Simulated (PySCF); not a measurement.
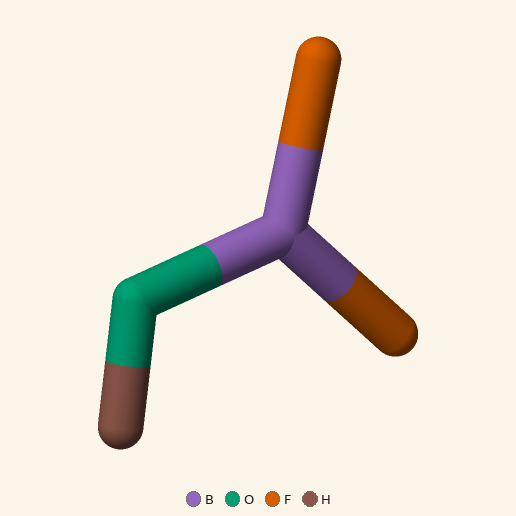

Source: calculation with PySCF.

Rendered structure (stick style).

Q: Give the formula.

A: BF₂HO, 5 atoms: 1 boron, 2 fluorine, 1 hydrogen and 1 oxygen.

Q: How many bonds of each kind are drawn?

A: 2 B–F, 1 B–O, 1 O–H. Sticks follow a distance rule.

Q: How many sets of symmetry-equivalent atoms are there?

A: 5: 1 B, 1 O, 1 F, 1 F, 1 H.

The PBE0-D4/def2-TZVP relaxation behind this (5 atoms in its input) took 26 s on 4 threads of Intel Xeon at 2.5 GHz. The host was shared with other jobs.
